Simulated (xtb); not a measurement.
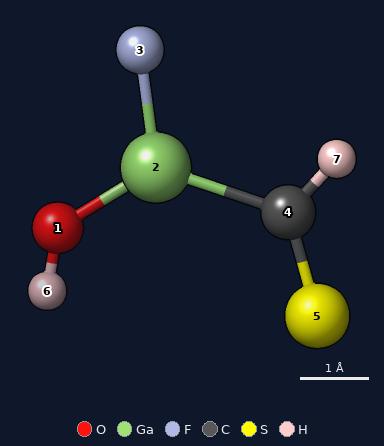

Figure 1. The starting structure (ball-and-stick view, seen at a tilt; atoms are numbered from 1 in the order of the input). Sticks mark near contacts. Bond lengths as drawn: C–Ga 2.08 Å, C–H 1.09 Å, C–S 1.59 Å, F–Ga 1.76 Å, Ga–O 1.73 Å and H–O 0.95 Å.

**CH2FGaOS: geometry relaxation (part 1 of 4)**

The run: geometry relaxation of CH2FGaOS. Method and program: GFN1-xTB (xtb 6.7.1).

The geometry comes from this level: GFN2-xTB.

**Log**
```
* xtb version 6.7.1
   ID    Z sym.   atoms
    1    8 O      1
    2   31 Ga     2
    3    9 F      3
    4    6 C      4
    5   16 S      5
    6    1 H      6, 7

           -------------------------------------------------
          |                Calculation Setup                |
           -------------------------------------------------

          program call               : xtb --gfn 1 --ohess vtight --parallel 1 -- start.xyz
          coordinate file            : start.xyz
          omp threads                :                     1

           -------------------------------------------------
          |                 G F N 1 - x T B                 |
           -------------------------------------------------

      * Hamiltonian:
        H0-scaling (s, p, d)           1.850000    2.250000    2.000000
        zeta-weighting                 0.000000
      * Dispersion:
        s8                             2.400000
        a1                             0.630000
        a2                             5.000000
        s9                             0.000000
      * Repulsion:
        kExp                           1.500000
        rExp                           1.000000
      * Coulomb:
        alpha                          2.000000
        third order                    atomic
        anisotropic                    false
      * Halogen bond correction:
        rad-scale                      1.300000
        damping                        0.440000

          ...................................................
          :                      SETUP                      :
          :.................................................:
          :  # basis functions                  36          :
          :  # atomic orbitals                  34          :
          :  # shells                           16          :
          :  # electrons                        28          :
          :  # halogen bonds                     0          :
          :  max. iterations                   250          :
          :  Hamiltonian                  GFN1-xTB          :
          :  restarted?                      false          :
          :  GBSA solvation                  false          :
          :  PC potential                    false          :
          :  electronic temp.          300.0000000     K    :
          :  accuracy                    1.0000000          :
          :  -> integral cutoff          0.2500000E+02      :
          :  -> integral neglect         0.1000000E-07      :
          :  -> SCF convergence          0.1000000E-05 Eh   :
          :  -> wf. convergence          0.2000000E-04 e    :
          :  Broyden damping             0.4000000          :
          :  net charge                          0          :
          :  unpaired electrons                  0          :
          ...................................................

 iter      E             dE          RMSdq      gap      omega  full diag
   1    -18.0902122 -0.180902E+02  0.610E+00    2.11       0.0  T
   2    -18.1253947 -0.351825E-01  0.428E+00    1.50       1.0  T
   3    -18.1163331  0.906156E-02  0.206E+00    1.93       1.0  T
   4    -18.1328772 -0.165440E-01  0.637E-01    1.64       1.0  T
   5    -18.1356568 -0.277956E-02  0.814E-02    1.67       1.0  T
   6    -18.1356801 -0.233518E-04  0.232E-02    1.68       1.6  T
   7    -18.1356817 -0.163179E-05  0.268E-03    1.68      14.1  T
   8    -18.1356818 -0.336740E-07  0.807E-04    1.68      46.8  T
   9    -18.1356818 -0.500670E-09  0.246E-04    1.68     153.6  T
  10    -18.1356818 -0.131045E-09  0.963E-05    1.68     392.6  T
  11    -18.1356818 -0.643965E-10  0.274E-06    1.68   13771.2  T

   *** convergence criteria satisfied after 11 iterations ***

         #    Occupation            Energy/Eh            Energy/eV
      -------------------------------------------------------------
         1        2.0000           -0.8770632             -23.8661
       ...           ...                  ...                  ...
         8        2.0000           -0.5121555             -13.9365
         9        2.0000           -0.5007360             -13.6257
        10        2.0000           -0.4869424             -13.2504
        11        2.0000           -0.4863890             -13.2353
        12        2.0000           -0.4832289             -13.1493
        13        2.0000           -0.4784935             -13.0205
        14        2.0000           -0.3963429             -10.7850 (HOMO)
        15                         -0.3345938              -9.1048 (LUMO)
        16                         -0.2457100              -6.6861
        17                         -0.1532639              -4.1705
        18                         -0.1267750              -3.4497
        19                         -0.1209039              -3.2900
       ...                                ...                  ...
        34                          0.7265606              19.7707
      -------------------------------------------------------------
                  HL-Gap            0.0617491 Eh            1.6803 eV
             Fermi-level           -0.3654684 Eh           -9.9449 eV

 SCC (total)                   0 d,  0 h,  0 min,  0.005 sec
 SCC setup                      ...        0 min,  0.000 sec (  1.037%)
 Dispersion                     ...        0 min,  0.000 sec (  0.630%)
 classical contributions        ...        0 min,  0.000 sec (  0.371%)
 integral evaluation            ...        0 min,  0.001 sec ( 24.667%)
 iterations                     ...        0 min,  0.002 sec ( 32.324%)
 molecular gradient             ...        0 min,  0.002 sec ( 39.337%)
 printout                       ...        0 min,  0.000 sec (  1.533%)

         :::::::::::::::::::::::::::::::::::::::::::::::::::::
         ::                     SUMMARY                     ::
         :::::::::::::::::::::::::::::::::::::::::::::::::::::
         :: total energy             -18.048554612878 Eh    ::
         :: gradient norm              0.057445049204 Eh/a0 ::
         :: HOMO-LUMO gap              1.680279555089 eV    ::
         ::.................................................::
         :: SCC energy               -18.135681776664 Eh    ::
         :: -> electrostatic           0.079615436356 Eh    ::
         :: repulsion energy           0.089191449818 Eh    ::
         :: dispersion energy         -0.002064286031 Eh    ::
         :: halogen bond corr.         0.000000000000 Eh    ::
         :: add. restraining           0.000000000000 Eh    ::
         :: total charge               0.000000000000 e     ::
         :::::::::::::::::::::::::::::::::::::::::::::::::::::

      -----------------------------------------------------------
     |                   =====================                   |
     |                        A N C O P T                        |
     |                   =====================                   |
     |               Approximate Normal Coordinate               |
     |                Rational Function Optimizer                |
      -----------------------------------------------------------
      -----------------------------------------------------------
     |                   =====================                   |
     |                        A N C O P T                        |
     |                   =====================                   |
     |               Approximate Normal Coordinate               |
     |                Rational Function Optimizer                |
      -----------------------------------------------------------

          ...................................................
          :                      SETUP                      :
          :.................................................:
          :   optimization level         verytight          :
          :   max. optcycles                   200          :
          :   ANC micro-cycles                  20          :
          :   degrees of freedom                15          :
          :.................................................:
          :   RF solver                   davidson          :
          :   write xtbopt.log                true          :
          :   linear?                        false          :
          :   energy convergence         0.1000000E-06 Eh   :
          :   grad. convergence          0.2000000E-03 Eh/α :
          :   maxmium RF displ.          1.0000000          :
          :   Hlow (freq-cutoff)         0.1000000E-01      :
          :   Hmax (freq-cutoff)         5.0000000          :
          :   S6 in model hess.         20.0000000          :
          ...................................................

generating ANC from exact Hessian ...
Using Lindh-Hessian (1995)
 Shifting diagonal of input Hessian by    8.6098723989263600E-003
 Lowest  eigenvalues of input Hessian
    0.000000    0.000000    0.000000    0.000000    0.000000    0.000000
    0.010000    0.012475    0.014171    0.024180    0.034280    0.038148
    0.045788    0.111138    0.191028    0.267808    0.791347    0.911527
 Highest eigenvalues
    0.267808    0.791347    0.911527    1.012509    1.574627    1.795957

........................................................................
.............................. CYCLE    1 ..............................
........................................................................

 iter      E             dE          RMSdq      gap      omega  full diag
   1    -18.1356818 -0.181357E+02  0.117E-07    1.68       0.0  T
   2    -18.1356818 -0.248690E-13  0.904E-08    1.68  100000.0  T
   3    -18.1356818  0.355271E-13  0.335E-08    1.68  100000.0  T
     SCC iter.                  ...        0 min,  0.001 sec
     gradient                   ...        0 min,  0.002 sec
 * total energy  :   -18.0485546 Eh     change       -0.2486900E-13 Eh
   gradient norm :     0.0574451 Eh/α   predicted     0.0000000E+00 (-100.00%)
   displ. norm   :     0.1386717 α      lambda       -0.4218669E-02
   maximum displ.:     0.0935920 α      in ANC's #8, #6, #10, ...

........................................................................
.............................. CYCLE    2 ..............................
........................................................................

 iter      E             dE          RMSdq      gap      omega  full diag
   1    -18.1375951 -0.181376E+02  0.835E-02    1.64       0.0  T
   2    -18.1376201 -0.249601E-04  0.626E-02    1.63       1.0  T
   3    -18.1376274 -0.730221E-05  0.328E-02    1.64       1.2  T
   4    -18.1376281 -0.753364E-06  0.162E-02    1.64       2.3  T
   5    -18.1376290 -0.845240E-06  0.131E-03    1.64      28.8  T
   6    -18.1376290 -0.679251E-08  0.506E-04    1.64      74.7  T
   7    -18.1376290 -0.737032E-09  0.586E-05    1.64     644.5  T
   8    -18.1376290 -0.119833E-10  0.108E-05    1.64    3489.3  T
     SCC iter.                  ...        0 min,  0.001 sec
     gradient                   ...        0 min,  0.002 sec
 * total energy  :   -18.0516795 Eh     change       -0.3124905E-02 Eh
   gradient norm :     0.0300352 Eh/α   predicted    -0.2149896E-02 ( -31.20%)
   displ. norm   :     0.1338416 α      lambda       -0.1923038E-02
   maximum displ.:     0.0657073 α      in ANC's #8, #10, #2, ...

........................................................................
.............................. CYCLE    3 ..............................
........................................................................

 iter      E             dE          RMSdq      gap      omega  full diag
   1    -18.1381316 -0.181381E+02  0.788E-02    1.60       0.0  T
   2    -18.1381504 -0.187726E-04  0.505E-02    1.59       1.0  T
   3    -18.1381509 -0.479451E-06  0.300E-02    1.60       1.3  T
   4    -18.1381529 -0.206483E-05  0.146E-02    1.59       2.6  T
   5    -18.1381538 -0.843927E-06  0.117E-03    1.60      32.3  T
   6    -18.1381538 -0.768789E-08  0.394E-04    1.59      95.9  T
   7    -18.1381538 -0.399009E-09  0.471E-05    1.59     801.8  T
   8    -18.1381538 -0.634870E-11  0.762E-06    1.59    4960.9  T
     SCC iter.                  ...        0 min,  0.001 sec
     gradient                   ...        0 min,  0.002 sec
 * total energy  :   -18.0523501 Eh     change       -0.6705944E-03 Eh
   gradient norm :     0.0129294 Eh/α   predicted    -0.9787421E-03 (  45.95%)
   displ. norm   :     0.1425987 α      lambda       -0.7104574E-03
   maximum displ.:     0.1009954 α      in ANC's #2, #4, #1, ...

........................................................................
.............................. CYCLE    4 ..............................
........................................................................

 iter      E             dE          RMSdq      gap      omega  full diag
   1    -18.1368628 -0.181369E+02  0.258E-02    1.59       0.0  T
   2    -18.1368716 -0.882316E-05  0.118E-02    1.59       3.2  T
   3    -18.1368719 -0.230745E-06  0.571E-03    1.59       6.6  T
   4    -18.1368719  0.121317E-07  0.532E-03    1.59       7.1  T
   5    -18.1368720 -0.917941E-07  0.397E-04    1.59      95.2  T
   6    -18.1368720 -0.807344E-09  0.131E-04    1.59     288.6  T
   7    -18.1368720 -0.654161E-10  0.310E-05    1.59    1217.4  T
     SCC iter.                  ...        0 min,  0.001 sec
     gradient                   ...        0 min,  0.002 sec
 * total energy  :   -18.0524160 Eh     change       -0.6585762E-04 Eh
   gradient norm :     0.0100474 Eh/α   predicted    -0.3624538E-03 ( 450.36%)
   displ. norm   :     0.0904858 α      lambda       -0.5593422E-03
   maximum displ.:     0.0633457 α      in ANC's #2, #4, #1, ...

........................................................................
.............................. CYCLE    5 ..............................
........................................................................

 iter      E             dE          RMSdq      gap      omega  full diag
   1    -18.1369660 -0.181370E+02  0.208E-02    1.60       0.0  T
   2    -18.1369696 -0.360488E-05  0.116E-02    1.61       3.2  T
   3    -18.1369697 -0.107364E-06  0.651E-03    1.61       5.8  T
   4    -18.1369697  0.520807E-07  0.503E-03    1.61       7.5  T
   5    -18.1369698 -0.112518E-06  0.279E-04    1.61     135.3  T
   6    -18.1369698 -0.232724E-09  0.115E-04    1.61     329.6  T
   7    -18.1369698 -0.554508E-10  0.170E-05    1.61    2225.3  T
     SCC iter.                  ...        0 min,  0.001 sec
     gradient                   ...        0 min,  0.002 sec
 * total energy  :   -18.0526659 Eh     change       -0.2499731E-03 Eh
   gradient norm :     0.0046184 Eh/α   predicted    -0.2819632E-03 (  12.80%)
   displ. norm   :     0.0289372 α      lambda       -0.6243985E-04
   maximum displ.:     0.0239651 α      in ANC's #3, #8, #10, ...

........................................................................
.............................. CYCLE    6 ..............................
........................................................................

 iter      E             dE          RMSdq      gap      omega  full diag
   1    -18.1372859 -0.181373E+02  0.145E-02    1.60       0.0  T
   2    -18.1372869 -0.106497E-05  0.719E-03    1.60       5.3  T
   3    -18.1372869 -0.196358E-07  0.383E-03    1.60       9.9  T
   4    -18.1372869  0.226153E-08  0.182E-03    1.60      20.8  T
   5    -18.1372870 -0.163790E-07  0.415E-04    1.60      91.0  T
   6    -18.1372870 -0.129025E-08  0.933E-05    1.60     404.9  T
   7    -18.1372870 -0.241087E-10  0.659E-06    1.60    5736.3  T
     SCC iter.                  ...        0 min,  0.001 sec
     gradient                   ...        0 min,  0.002 sec
 * total energy  :   -18.0527054 Eh     change       -0.3941144E-04 Eh
   gradient norm :     0.0024723 Eh/α   predicted    -0.3124562E-04 ( -20.72%)
   displ. norm   :     0.0327853 α      lambda       -0.2371648E-04
   maximum displ.:     0.0308894 α      in ANC's #3, #9, #13, ...
```

The xtb run behind this (7 atoms in its input) needed 0.29 s on one thread of Intel Xeon 6975P-C (Granite Rapids). Command: `xtb --gfn 1 --ohess vtight --parallel 1 -- start.xyz > out.txt 2> xtb.err`. The host was shared with other jobs, which can slow a run.
